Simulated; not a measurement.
# Phonons of MgO

A single layer of MgO with a square cell, 2.2 Å from its lowest to its highest nuclei; a = 2.877 Å in the plane. The plot shows phonons computed with PBEsol by linear response on a 4 × 4 × 1 mesh of wavevectors. The density of states beside it is slightly smoothed.

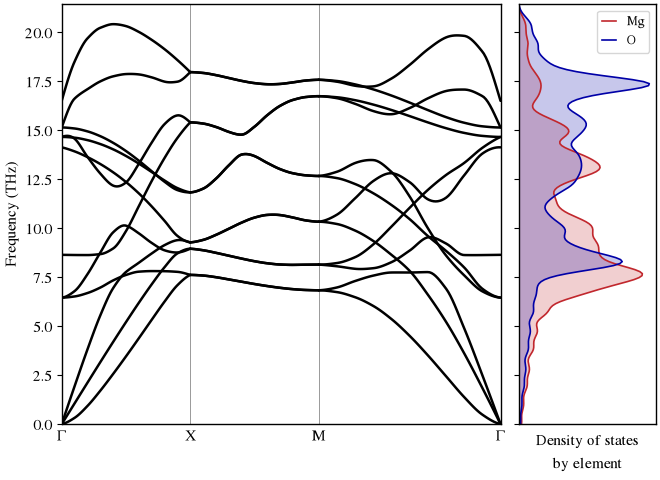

**How many atoms does the primitive cell hold, judging by the number of branches?** Four: there are 12 branches, three for each atom.

**What is the highest frequency on the path, in THz and in cm⁻¹?** 20.42 THz, which is 681 cm⁻¹.

Measured cost: 85 s on 8 threads of Arm Neoverse V2, shared host (DFPT phonons, PBEsol, MgO, 4 atoms, k-mesh 8×8×1, cutoff 420 eV, q-mesh 4×4×1).
